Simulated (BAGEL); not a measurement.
# UHF/aug-cc-pVTZ (density fitting with qzvpp-jkfit) run of MgBr (SMILES [Mg][Br])

What is the vertical ionisation energy of MgBr at UHF/aug-cc-pVTZ (density fitting with qzvpp-jkfit)? 

The calculation is run with BAGEL 1.2.2.

14 further runs of the same task are left out: 4 that didn't finish, 10 set aside as unsound or not needed.

**1. The molecule**

The species is MgBr (2 atoms), meant as a doublet with charge 0. SMILES: `[Mg][Br]`. The coordinates come from a PBE0-D4/def2-TZVP relaxation.

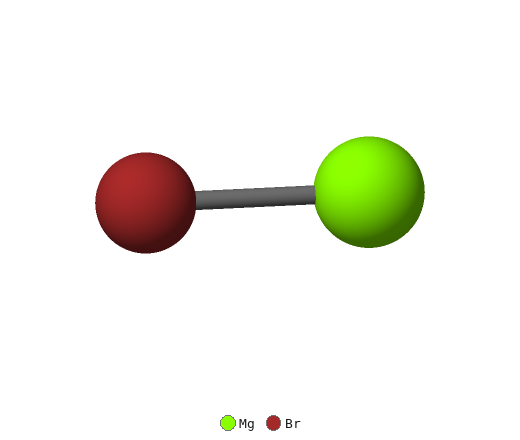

The structure, seen from a chosen angle (magnesium green, bromine red).

**2. The energy at UHF/aug-cc-pVTZ (density fitting with qzvpp-jkfit)**

job.json reads:

```json
{ "bagel" : [

{
  "title" : "molecule",
  "basis" : "aug-cc-pvtz.json",
  "df_basis" : "qzvpp-jkfit",
  "angstrom" : "true",
  "geometry" : [
    { "atom" : "Mg", "xyz" : [   -0.994600,    0.306400,   -0.519100 ] },
    { "atom" : "Br", "xyz" : [    1.024100,   -0.366500,    0.523200 ] }
  ]
},
{
  "title" : "uhf",
  "charge" : 0,
  "nopen" : 1
},
{
  "title" : "print",
  "file" : "orbitals.molden",
  "orbitals" : "true"
}

]}
```

The basis set aug-cc-pVTZ is read from a file made from the Basis Set Exchange's data (not shown).

Command:

```sh
$ BAGEL_NUM_THREADS=1 BAGEL job.json > job.out
```

The program printed:

```text
* using 1 threads per process

  ===============================================================
  ===============================================================

  *** Geometry ***

  { "atom" : "Mg", "xyz" : [     -1.879522,      0.579012,     -0.980957 ] },
  { "atom" : "Br", "xyz" : [      1.935269,     -0.692585,      0.988705 ] },

  Number of auxiliary basis functions:      378

  Since a DF basis is specified, we compute 2- and 3-index integrals:
    o Being stored without compression. Storage requirement is 0.036 GB

  Number of basis functions:      109
  Number of electrons      :       47

    * METHOD: MOLECULE                             0.21

  *** Open-shell HF ***

  === Nuclear Repulsion ===
    93.7996729236

      * DIIS with orbital gradients will be used.

  === UHF iteration (aug-cc-pvtz.json) ===
      0      -2772.07268524          0.01608749           0.15
      1      -2772.13589840          0.00797340           0.15
      2      -2772.14744573          0.00357832           0.16
      3      -2772.15026517          0.00083190           0.15
      4      -2772.15095548          0.00020544           0.16
      5      -2772.15099616          0.00005297           0.15
      6      -2772.15100159          0.00001449           0.16
      7      -2772.15100216          0.00000518           0.16
      8      -2772.15100232          0.00000293           0.16
      9      -2772.15100238          0.00000080           0.15
     10      -2772.15100238          0.00000019           0.15
     11      -2772.15100238          0.00000005           0.15
     12      -2772.15100238          0.00000002           0.15
     13      -2772.15100238          0.00000000           0.15
    * SCF iteration converged.

    * S^2 (UHF) is 0.7513

    * Permanent dipole moment:
           (    1.190628,    -0.396876,     0.614748) a.u.

    * METHOD: UHF                                  2.45

    * METHOD: PRINT                                0.02

  ===============================================================
```

Wall time 2.8 s (1 thread of Arm Neoverse V2, shared host); peak memory 0.12 GiB.

**3. The singlet cation, same level**

calc.json reads:

```json
{ "bagel": [

{
  "title": "molecule",
  "basis": "aug-cc-pvtz.json",
  "df_basis": "qzvpp-jkfit",
  "angstrom": true,
  "geometry": [
    { "atom": "Mg", "xyz": [      -0.994600,       0.306400,      -0.519100 ] },
    { "atom": "Br", "xyz": [       1.024100,      -0.366500,       0.523200 ] }
  ]
},

{ "title": "hf", "charge": 1 },

{ "title": "print", "file": "orbitals.molden", "orbitals": true }

]}
```

The basis set aug-cc-pVTZ is read from a file made from the Basis Set Exchange's data (not shown).

Command:

```sh
$ BAGEL_NUM_THREADS=1 BAGEL calc.json > calc.out
```

The program printed:

```text
* using 1 threads per process

  ===============================================================
  ===============================================================

  *** Geometry ***

  { "atom" : "Mg", "xyz" : [     -1.879522,      0.579012,     -0.980957 ] },
  { "atom" : "Br", "xyz" : [      1.935269,     -0.692585,      0.988705 ] },

  Number of auxiliary basis functions:      378

  Since a DF basis is specified, we compute 2- and 3-index integrals:
    o Being stored without compression. Storage requirement is 0.036 GB

  Number of basis functions:      109
  Number of electrons      :       47

    * METHOD: MOLECULE                             0.21

  *** RHF ***

  === Nuclear Repulsion ===
    93.7996729236

      * DIIS with orbital gradients will be used.

  === RHF iteration (aug-cc-pvtz.json) ===
      0      -2771.82189993          0.00836926           0.07
      1      -2771.86302145          0.00419480           0.07
      2      -2771.87271451          0.00042142           0.07
      3      -2771.87290985          0.00009873           0.07
      4      -2771.87291953          0.00002089           0.07
      5      -2771.87292001          0.00000642           0.07
      6      -2771.87292007          0.00000204           0.07
      7      -2771.87292007          0.00000068           0.07
      8      -2771.87292007          0.00000018           0.07
      9      -2771.87292007          0.00000004           0.07
     10      -2771.87292007          0.00000001           0.07
     11      -2771.87292007          0.00000000           0.07
    * SCF iteration converged.

    * Permanent dipole moment:
           (    4.363546,    -1.454515,     2.252996) a.u.

    * METHOD: HF                                   1.14

    * METHOD: PRINT                                0.02

  ===============================================================
```

Wall time 1.6 s (1 thread of Arm Neoverse V2, shared host); peak memory 0.12 GiB.

**4. Outcome**

At UHF/aug-cc-pVTZ (density fitting with qzvpp-jkfit):

| quantity | value |
| --- | --- |
| doublet MgBr: total energy | -2772.15100 Eh |
| doublet MgBr: dipole moment | 3.55 D |
| doublet MgBr: ⟨S²⟩ | 0.751 |
| singlet cation: total energy | -2771.87292 Eh |
| singlet cation: HOMO energy | -15.62 eV |
| singlet cation: LUMO energy | -7.24 eV |
| singlet cation: HOMO–LUMO gap | 8.38 eV |
| vertical ionisation energy (to the singlet cation) | 7.567 eV |

Removing an electron at fixed nuclei costs 7.57 eV (730 kJ/mol). Only the singlet of the ionised species was computed; a triplet could lie lower.
